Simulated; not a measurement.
# The crystal structure of PtC

PtC (space group P6̄m2, No. 187); a = 2.982 Å and c = 2.847 Å. The picture shows the structure after relaxing cell and atoms with PBEsol.

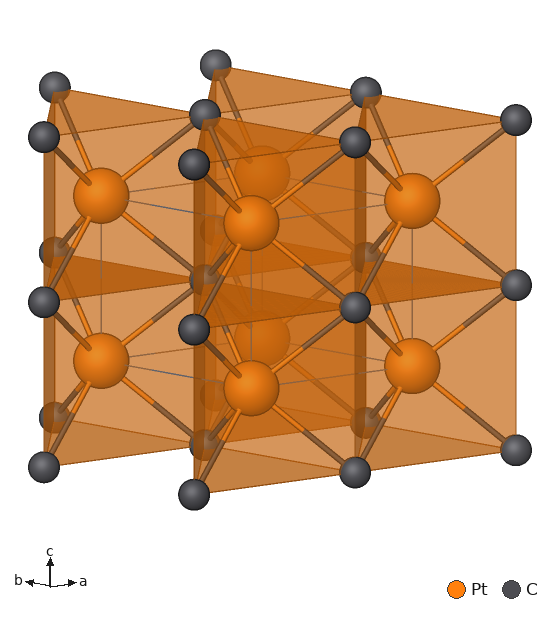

The Pt atoms sit inside the shaded polyhedra. Thin lines mark the conventional cell. Atoms beyond the cell are drawn where they complete the neighbours of those inside.

Around each Pt lie six C, at the corners of a trigonal prism, 2.23 Å away. The PtC₆ trigonal prisms share faces, edges and corners with one another. Each C is bound to six Pt. Taken together, the bonds run through the whole crystal in three dimensions.

The conventional cell holds 1 formula unit in 21.9 Å³, which makes a density of 15.69 g/cm³. This arrangement was built for the calculation; it isn't taken from a measured crystal.

Run time: 5.4 s on 4 threads of Arm Neoverse V2, shared host (cell relaxation, PBEsol, PtC, 2 atoms, k-mesh 15×15×12, cutoff 420 eV).
